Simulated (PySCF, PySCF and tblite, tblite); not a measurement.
**C₅H₁₀O: conformers and averaged spectra**

Aim: find the conformers of C₅H₁₀O (`CCCC(C)=O`), weigh them, and average their properties.

Computed with tblite 0.8.0 (tight binding) and PySCF 2.14.0 (DFT, with response routines of our own); each step states its level. Atoms count from 0 throughout.

## 1. The molecule as given

16 atoms, charge 0, multiplicity 1; geometry from: MMFF94s geometry.

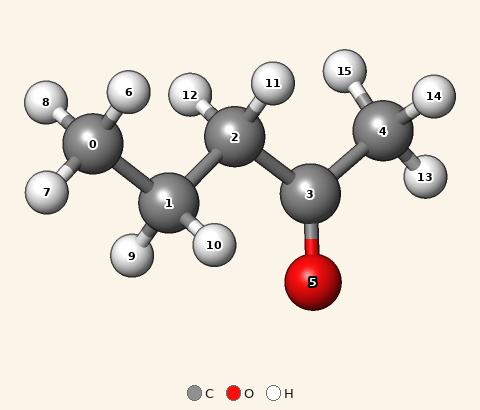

The starting geometry (carbon grey, oxygen red, hydrogen white), atoms numbered.

## 2. GFN2-xTB relaxation, conformer 1

The job: settings as JSON, then the geometry in Å.

```
{"job": {"xc": "GFN2-xTB", "basis": "xTB", "kind": "relax"}, "charge": 0, "multiplicity": 1}
C      2.423000     0.404800     0.198700
C      1.221000    -0.262300    -0.457400
C     -0.086800     0.142000     0.222900
C     -1.296300    -0.517900    -0.405400
C     -2.620800    -0.048600     0.152300
O     -1.216600    -1.340400    -1.280700
H      2.341500     1.491400     0.137800
H      3.341900     0.101100    -0.299900
H      2.493100     0.124400     1.251000
H      1.325200    -1.350700    -0.408900
H      1.173500     0.013900    -1.515700
H     -0.221000     1.229700     0.183300
H     -0.061000    -0.141200     1.282700
H     -3.425400    -0.710200    -0.205800
H     -2.811500     0.987500    -0.205100
H     -2.594900    -0.033500     1.262300
```

Command:

```
OMP_NUM_THREADS=1 python ens_run.py task.json out
```

This one command runs the whole study; its stages follow in the order run.

What it wrote:

```text
step      E/eV     max force
  0    -540.45824    0.745
  1    -540.47517    0.347
  2    -540.48094    0.228
  3    -540.48162    0.151
  4    -540.48201    0.048
  5    -540.48208    0.030
  6    -540.48214    0.020
  7    -540.48216    0.018
  8    -540.48218    0.010
  9    -540.48219    0.007
 10    -540.48220    0.007
 11    -540.48221    0.006
 12    -540.48221    0.006
 13    -540.48222    0.006
 14    -540.48222    0.006
 15    -540.48222    0.007
 16    -540.48223    0.005
 17    -540.48223    0.006
 18    -540.48224    0.007
 19    -540.48224    0.005
 20    -540.48225    0.004
```

Gain 0.024 eV; displacement 0.01 Å root mean square.

GFN2-xTB relaxation, conformer 2:

The job: settings as JSON, then the geometry in Å.

```
{"job": {"xc": "GFN2-xTB", "basis": "xTB", "kind": "relax"}, "charge": 0, "multiplicity": 1}
C     -1.874500     0.694800    -0.742700
C     -1.437100    -0.454500     0.129700
C     -0.035300    -0.239500     0.739300
C      1.085900    -0.374900    -0.276900
C      2.453900     0.027200     0.217700
O      0.917200    -0.835800    -1.402600
H     -1.220900     0.832200    -1.606900
H     -1.895500     1.640200    -0.173100
H     -2.888500     0.507800    -1.118300
H     -1.463000    -1.391200    -0.433800
H     -2.155700    -0.571700     0.956800
H      0.126600    -0.981300     1.524800
H      0.009500     0.761900     1.197400
H      2.747700    -0.587000     1.063400
H      2.439800     1.093600     0.492900
H      3.182200    -0.112900    -0.579100
```

What it wrote:

```text
step      E/eV     max force
  0    -540.40984    1.798
  1    -540.42681    2.231
  2    -540.45500    0.235
  3    -540.45852    0.168
  4    -540.46359    0.124
  5    -540.46462    0.118
  6    -540.46692    0.061
  7    -540.46750    0.062
  8    -540.46802    0.062
  9    -540.46857    0.063
 10    -540.46927    0.054
 11    -540.46975    0.037
 12    -540.46975    0.037
 13    -540.46989    0.033
 14    -540.47016    0.037
 15    -540.47020    0.049
 16    -540.47030    0.037
 17    -540.47041    0.024
 18    -540.47049    0.020
 19    -540.47055    0.019
 20    -540.47061    0.020
 21    -540.47067    0.020
 22    -540.47075    0.025
 23    -540.47081    0.023
 24    -540.47087    0.015
 25    -540.47091    0.015
 26    -540.47095    0.016
 27    -540.47099    0.013
 28    -540.47102    0.013
 29    -540.47105    0.013
 30    -540.47108    0.013
 31    -540.47111    0.014
 32    -540.47114    0.015
 33    -540.47118    0.017
 34    -540.47123    0.018
 35    -540.47129    0.018
 36    -540.47135    0.019
 37    -540.47142    0.027
 38    -540.47152    0.028
 39    -540.47164    0.032
 40    -540.47174    0.027
 41    -540.47182    0.028
 42    -540.47191    0.029
 43    -540.47205    0.034
 44    -540.47223    0.042
 45    -540.47241    0.036
 46    -540.47257    0.034
 47    -540.47272    0.036
 48    -540.47286    0.032
 49    -540.47299    0.031
 50    -540.47310    0.022
 51    -540.47320    0.034
 52    -540.47331    0.039
 53    -540.47344    0.032
 54    -540.47361    0.024
 55    -540.47372    0.024
 56    -540.47385    0.033
 57    -540.47400    0.038
 58    -540.47414    0.035
 59    -540.47425    0.032
 60    -540.47437    0.030
 61    -540.47460    0.040
 62    -540.47485    0.046
 63    -540.47520    0.042
 64    -540.47545    0.049
 65    -540.47566    0.050
 66    -540.47587    0.043
 67    -540.47606    0.043
 68    -540.47621    0.034
 69    -540.47632    0.018
 70    -540.47638    0.019
 71    -540.47644    0.021
 72    -540.47651    0.025
 73    -540.47658    0.026
 74    -540.47667    0.022
 75    -540.47679    0.026
 76    -540.47692    0.025
 77    -540.47704    0.025
 78    -540.47714    0.021
 79    -540.47721    0.021
 80    -540.47727    0.035
 81    -540.47733    0.018
 82    -540.47739    0.029
 83    -540.47743    0.021
 84    -540.47746    0.012
 85    -540.47749    0.010
 86    -540.47750    0.008
 87    -540.47751    0.007
 88    -540.47752    0.006
 89    -540.47753    0.006
 90    -540.47754    0.006
 91    -540.47755    0.006
 92    -540.47756    0.007
 93    -540.47757    0.007
 94    -540.47758    0.006
 95    -540.47759    0.008
 96    -540.47759    0.009
 97    -540.47760    0.010
 98    -540.47762    0.011
 99    -540.47764    0.015
100    -540.47767    0.018
101    -540.47772    0.021
102    -540.47776    0.022
103    -540.47779    0.019
104    -540.47782    0.016
105    -540.47787    0.012
106    -540.47791    0.013
107    -540.47793    0.009
108    -540.47794    0.006
109    -540.47794    0.005
110    -540.47794    0.005
111    -540.47795    0.004
```

The energy fell by 0.068 eV, and the atoms moved 0.21 Å (root mean square).

## 3. GFN2-xTB relaxation, conformer 3

The job: settings as JSON, then the geometry in Å.

```
{"job": {"xc": "GFN2-xTB", "basis": "xTB", "kind": "relax"}, "charge": 0, "multiplicity": 1}
C     -2.284800     0.482000    -0.100700
C     -0.939400    -0.031700     0.328000
C      0.007900    -0.231000    -0.847200
C      1.325200    -0.799300    -0.419000
C      2.328900     0.140900     0.196100
O      1.558300    -2.011200    -0.513000
H     -2.945900     0.619500     0.764600
H     -2.773000    -0.210200    -0.783100
H     -2.193600     1.449000    -0.602400
H     -1.067400    -0.988400     0.872800
H     -0.497000     0.664100     1.053400
H      0.178400     0.716700    -1.368000
H     -0.449000    -0.910700    -1.573500
H      2.511900     0.972000    -0.502200
H      3.273100    -0.371800     0.354700
H      1.958900     0.519000     1.158100
```

What it wrote:

```text
step      E/eV     max force
  0    -540.37933    2.538
  1    -540.39871    2.921
  2    -540.44709    0.330
  3    -540.45055    0.191
  4    -540.45526    0.209
  5    -540.45656    0.143
  6    -540.45756    0.072
  7    -540.45800    0.058
  8    -540.45832    0.046
  9    -540.45853    0.044
 10    -540.45877    0.053
 11    -540.45905    0.060
 12    -540.45935    0.053
 13    -540.45961    0.039
 14    -540.45961    0.039
 15    -540.45972    0.037
 16    -540.45990    0.047
 17    -540.45996    0.029
 18    -540.46003    0.037
 19    -540.46009    0.025
 20    -540.46012    0.019
 21    -540.46017    0.023
 22    -540.46023    0.033
 23    -540.46028    0.028
 24    -540.46034    0.021
 25    -540.46040    0.022
 26    -540.46046    0.028
 27    -540.46050    0.025
 28    -540.46054    0.016
 29    -540.46056    0.012
 30    -540.46058    0.017
 31    -540.46060    0.021
 32    -540.46063    0.021
 33    -540.46066    0.025
 34    -540.46071    0.027
 35    -540.46078    0.031
 36    -540.46085    0.032
 37    -540.46095    0.026
 38    -540.46105    0.032
 39    -540.46116    0.037
 40    -540.46129    0.040
 41    -540.46144    0.043
 42    -540.46161    0.046
 43    -540.46183    0.049
 44    -540.46212    0.053
 45    -540.46245    0.055
 46    -540.46273    0.044
 47    -540.46292    0.030
 48    -540.46305    0.028
 49    -540.46288    0.086
 50    -540.46324    0.039
 51    -540.46331    0.028
 52    -540.46348    0.034
 53    -540.46356    0.025
 54    -540.46375    0.028
 55    -540.46404    0.035
 56    -540.46433    0.043
 57    -540.46449    0.062
 58    -540.46483    0.047
 59    -540.46509    0.039
 60    -540.46528    0.033
 61    -540.46540    0.029
 62    -540.46553    0.019
 63    -540.46558    0.022
 64    -540.46564    0.019
 65    -540.46569    0.020
 66    -540.46573    0.018
 67    -540.46577    0.019
 68    -540.46582    0.023
 69    -540.46588    0.022
 70    -540.46595    0.022
 71    -540.46603    0.024
 72    -540.46612    0.029
 73    -540.46622    0.029
 74    -540.46634    0.026
 75    -540.46648    0.030
 76    -540.46661    0.028
 77    -540.46673    0.030
 78    -540.46681    0.023
 79    -540.46689    0.019
 80    -540.46699    0.023
 81    -540.46711    0.035
 82    -540.46726    0.041
 83    -540.46739    0.038
 84    -540.46751    0.038
 85    -540.46763    0.030
 86    -540.46775    0.031
 87    -540.46786    0.023
 88    -540.46794    0.023
 89    -540.46803    0.020
 90    -540.46810    0.016
 91    -540.46815    0.017
 92    -540.46818    0.015
 93    -540.46822    0.015
 94    -540.46825    0.016
 95    -540.46829    0.012
 96    -540.46830    0.014
 97    -540.46832    0.015
 98    -540.46834    0.012
 99    -540.46836    0.011
100    -540.46838    0.014
101    -540.46840    0.009
102    -540.46841    0.009
103    -540.46842    0.010
104    -540.46844    0.012
105    -540.46845    0.012
106    -540.46847    0.010
107    -540.46850    0.011
108    -540.46852    0.011
109    -540.46854    0.012
110    -540.46856    0.012
111    -540.46858    0.009
112    -540.46859    0.009
113    -540.46861    0.012
114    -540.46863    0.012
115    -540.46864    0.010
116    -540.46866    0.010
117    -540.46868    0.008
118    -540.46869    0.009
119    -540.46869    0.006
120    -540.46870    0.006
121    -540.46870    0.004
```

Gain 0.089 eV; displacement 0.21 Å root mean square.

**GFN2-xTB relaxation, conformer 4**

The job: settings as JSON, then the geometry in Å.

```
{"job": {"xc": "GFN2-xTB", "basis": "xTB", "kind": "relax"}, "charge": 0, "multiplicity": 1}
C     -1.901500    -0.026400     0.532600
C     -1.014000     0.395900    -0.630400
C      0.126600    -0.607600    -0.870400
C      1.120200    -0.651800     0.251800
C      2.021800     0.530200     0.457600
O      1.179700    -1.634700     1.007100
H     -2.732600     0.692700     0.639800
H     -1.354200    -0.044300     1.483700
H     -2.336500    -1.017400     0.359400
H     -0.608700     1.388500    -0.416400
H     -1.621300     0.469000    -1.530400
H      0.655500    -0.339900    -1.786400
H     -0.291900    -1.609400    -1.020400
H      2.481900     0.806500    -0.507400
H      2.819100     0.285600     1.153700
H      1.448200     1.372000     0.864400
```

What it wrote:

```text
step      E/eV     max force
  0    -540.37605    2.799
  1    -540.38751    3.166
  2    -540.44421    0.335
  3    -540.44750    0.172
  4    -540.45169    0.178
  5    -540.45290    0.133
  6    -540.45420    0.072
  7    -540.45477    0.063
  8    -540.45529    0.051
  9    -540.45566    0.051
 10    -540.45607    0.064
 11    -540.45650    0.066
 12    -540.45692    0.054
 13    -540.45724    0.037
 14    -540.45724    0.037
 15    -540.45736    0.038
 16    -540.45764    0.042
 17    -540.45776    0.039
 18    -540.45792    0.049
 19    -540.45802    0.035
 20    -540.45813    0.032
 21    -540.45828    0.041
 22    -540.45844    0.039
 23    -540.45859    0.033
 24    -540.45877    0.037
 25    -540.45900    0.054
 26    -540.45929    0.064
 27    -540.45956    0.045
 28    -540.45977    0.038
 29    -540.45991    0.031
 30    -540.46002    0.034
 31    -540.46010    0.026
 32    -540.46016    0.016
 33    -540.46021    0.019
 34    -540.46026    0.022
 35    -540.46032    0.019
 36    -540.46039    0.020
 37    -540.46047    0.028
 38    -540.46058    0.035
 39    -540.46069    0.035
 40    -540.46080    0.025
 41    -540.46091    0.027
 42    -540.46104    0.033
 43    -540.46117    0.039
 44    -540.46127    0.030
 45    -540.46135    0.027
 46    -540.46141    0.026
 47    -540.46147    0.022
 48    -540.46155    0.024
 49    -540.46162    0.023
 50    -540.46169    0.026
 51    -540.46176    0.025
 52    -540.46181    0.018
 53    -540.46186    0.018
 54    -540.46191    0.021
 55    -540.46197    0.023
 56    -540.46206    0.025
 57    -540.46216    0.030
 58    -540.46225    0.025
 59    -540.46232    0.030
 60    -540.46240    0.027
 61    -540.46248    0.024
 62    -540.46256    0.024
 63    -540.46264    0.028
 64    -540.46272    0.033
 65    -540.46280    0.029
 66    -540.46290    0.022
 67    -540.46298    0.023
 68    -540.46307    0.023
 69    -540.46317    0.027
 70    -540.46329    0.027
 71    -540.46341    0.025
 72    -540.46353    0.028
 73    -540.46369    0.036
 74    -540.46385    0.031
 75    -540.46398    0.032
 76    -540.46404    0.046
 77    -540.46408    0.018
 78    -540.46412    0.011
 79    -540.46415    0.018
 80    -540.46419    0.021
 81    -540.46421    0.017
 82    -540.46425    0.013
 83    -540.46428    0.013
 84    -540.46432    0.015
 85    -540.46435    0.014
 86    -540.46437    0.010
 87    -540.46438    0.011
 88    -540.46440    0.015
 89    -540.46442    0.014
 90    -540.46444    0.010
 91    -540.46446    0.010
 92    -540.46449    0.021
 93    -540.46454    0.032
 94    -540.46461    0.035
 95    -540.46470    0.028
 96    -540.46479    0.025
 97    -540.46491    0.036
 98    -540.46508    0.062
 99    -540.46529    0.067
100    -540.46546    0.039
101    -540.46556    0.027
102    -540.46562    0.032
103    -540.46568    0.037
104    -540.46574    0.023
105    -540.46578    0.013
106    -540.46579    0.010
107    -540.46581    0.009
108    -540.46584    0.010
109    -540.46587    0.015
110    -540.46589    0.016
111    -540.46592    0.016
112    -540.46595    0.015
113    -540.46600    0.017
114    -540.46604    0.016
115    -540.46607    0.017
116    -540.46611    0.015
117    -540.46615    0.017
118    -540.46621    0.022
119    -540.46630    0.023
120    -540.46645    0.031
121    -540.46660    0.034
122    -540.46681    0.026
123    -540.46701    0.025
124    -540.46713    0.029
125    -540.46718    0.034
126    -540.46725    0.020
127    -540.46731    0.016
128    -540.46739    0.022
129    -540.46746    0.023
130    -540.46749    0.014
131    -540.46752    0.013
132    -540.46755    0.008
133    -540.46757    0.007
134    -540.46758    0.006
135    -540.46758    0.005
136    -540.46759    0.004
137    -540.46759    0.003
```

The energy fell by 0.092 eV, and the atoms moved 0.21 Å (root mean square).

## 4. Shieldings, conformer 1: mPW1PW91/pcSseg-1 in chloroform

The job: settings as JSON, then the geometry in Å.

```
{"job": {"xc": "mPW1PW91", "basis": "pcSseg-1", "solvent": "chloroform", "kind": "nmr", "pop": true}, "charge": 0, "multiplicity": 1}
C      2.423061     0.405171     0.198898
C      1.219864    -0.259741    -0.456007
C     -0.087145     0.140994     0.222504
C     -1.296421    -0.519095    -0.404985
C     -2.619055    -0.046742     0.151923
O     -1.217921    -1.344456    -1.277711
H      2.342804     1.488923     0.139659
H      3.341034     0.102825    -0.298823
H      2.494012     0.123965     1.247822
H      1.323437    -1.345021    -0.409515
H      1.171518     0.016717    -1.510731
H     -0.222280     1.224827     0.183452
H     -0.061688    -0.141793     1.278702
H     -3.422411    -0.691753    -0.193352
H     -2.808135     0.966559    -0.198074
H     -2.595753    -0.031227     1.238340
```

What it wrote:

```text
coarse grid: 12720 points
cycle   1  E = -271.5127576465  dE =  5.980e-01  |g| = 8.021e-01  |ddm| = 3.362e+00
cycle   2  E = -271.2456473870  dE =  2.671e-01  |g| = 1.441e+00  |ddm| = 1.954e+00
cycle   3  E = -271.6368372100  dE = -3.912e-01  |g| = 1.646e-01  |ddm| = 1.451e+00
cycle   4  E = -271.6430032310  dE = -6.166e-03  |g| = 4.071e-02  |ddm| = 1.483e-01
cycle   5  E = -271.6433696212  dE = -3.664e-04  |g| = 8.284e-03  |ddm| = 3.631e-02
cycle   6  E = -271.6433844096  dE = -1.479e-05  |g| = 2.670e-03  |ddm| = 8.052e-03
cycle   7  E = -271.6433858806  dE = -1.471e-06  |g| = 5.334e-04  |ddm| = 2.907e-03
final grid: 120968 points
cycle   8  E = -271.6922112644  dE = -3.308e-05  |g| = 8.843e-03  |ddm| = 2.361e-02
cycle   9  E = -271.6921836873  dE =  2.758e-05  |g| = 1.506e-02  |ddm| = 1.708e-02
cycle  10  E = -271.6922271256  dE = -4.344e-05  |g| = 1.788e-03  |ddm| = 1.148e-02
cycle  11  E = -271.6922277824  dE = -6.568e-07  |g| = 1.065e-04  |ddm| = 1.296e-03
cycle  12  E = -271.6922277843  dE = -1.853e-09  |g| = 7.019e-05  |ddm| = 1.855e-04
cycle  13  E = -271.6922277855  dE = -1.195e-09  |g| = 8.889e-06  |ddm| = 6.792e-05
cycle  14  E = -271.6922277855  dE = -1.762e-11  |g| = 2.022e-06  |ddm| = 1.007e-05
converged SCF energy = -271.6922277855

GIAO shielding tensors (ppm)
atom      isotropic    diamagn.    paramagn.     s11        s22        s33       span
  0 C      170.958     246.230     -75.272    161.559    164.521    186.795     25.236
  1 C      165.368     247.498     -82.130    160.098    165.706    170.299     10.201
  2 C      136.961     256.281    -119.320    111.258    120.838    178.786     67.528
  3 C      -31.867     249.770    -281.637   -109.690    -86.950    101.038    210.727
  4 C      153.379     251.085     -97.706    132.566    134.524    193.047     60.481
  5 O     -295.080     403.373    -698.454   -853.134   -387.337    355.230   1208.365
  6 H       30.905      29.839       1.066     26.774     29.035     36.904     10.130
  7 H       30.471      27.934       2.537     25.701     27.971     37.740     12.039
  8 H       30.919      29.790       1.129     26.882     28.976     36.900     10.018
  9 H       30.199      32.327      -2.128     25.241     29.813     35.544     10.303
 10 H       30.411      32.330      -1.919     25.723     29.847     35.662      9.939
 11 H       29.222      34.317      -5.095     25.411     29.173     33.082      7.671
 12 H       29.379      33.924      -4.546     25.640     29.565     32.931      7.291
 13 H       29.857      27.991       1.865     26.441     27.990     35.138      8.697
 14 H       29.389      29.099       0.291     26.388     28.698     33.082      6.694
 15 H       29.245      29.706      -0.462     25.863     29.747     32.123      6.260
```

It took 18 s on 1 thread of Intel Xeon 6975P-C, shared host.

In short: HOMO -7.29 eV, LUMO -0.24 eV; dipole 3.48 D.

## 5. Single-point energy, conformer 1: CAM-B3LYP/def2-TZVP in chloroform

Changed since step 4:

```diff
@@ -1,2 +1,2 @@
-{"job": {"xc": "mPW1PW91", "basis": "pcSseg-1", "solvent": "chloroform", "kind": "nmr", "pop": true}, "charge": 0, "multiplicity": 1}
+{"job": {"xc": "CAM-B3LYP", "basis": "def2-TZVP", "solvent": "chloroform", "kind": "sp"}, "charge": 0, "multiplicity": 1}
 C      2.423061     0.405171     0.198898
```

What it wrote:

```text
coarse grid: 12720 points
cycle   1  E = -271.6197874942  dE =  7.449e-01  |g| = 8.335e-01  |ddm| = 2.776e+00
cycle   2  E = -271.4502652845  dE =  1.695e-01  |g| = 1.322e+00  |ddm| = 2.714e+00
cycle   3  E = -271.7536114194  dE = -3.033e-01  |g| = 9.225e-02  |ddm| = 2.008e+00
cycle   4  E = -271.7553391471  dE = -1.728e-03  |g| = 4.079e-02  |ddm| = 9.018e-02
cycle   5  E = -271.7557181526  dE = -3.790e-04  |g| = 5.786e-03  |ddm| = 4.094e-02
cycle   6  E = -271.7557266532  dE = -8.501e-06  |g| = 2.335e-03  |ddm| = 8.782e-03
final grid: 120968 points
cycle   7  E = -271.7504088622  dE = -5.078e-05  |g| = 5.668e-03  |ddm| = 4.299e-02
cycle   8  E = -271.7504076071  dE =  1.255e-06  |g| = 6.515e-03  |ddm| = 7.807e-03
cycle   9  E = -271.7504157550  dE = -8.148e-06  |g| = 1.139e-03  |ddm| = 5.630e-03
cycle  10  E = -271.7504159696  dE = -2.146e-07  |g| = 2.791e-04  |ddm| = 8.710e-04
cycle  11  E = -271.7504159858  dE = -1.612e-08  |g| = 4.200e-05  |ddm| = 5.662e-04
cycle  12  E = -271.7504159863  dE = -4.900e-10  |g| = 1.692e-05  |ddm| = 1.269e-04
converged SCF energy = -271.7504159863
```

It took 19 s on 1 thread of Intel Xeon 6975P-C, shared host.

This run: HOMO -8.68 eV, LUMO 0.99 eV; dipole 3.55 D.

[end of part 1 of 4]
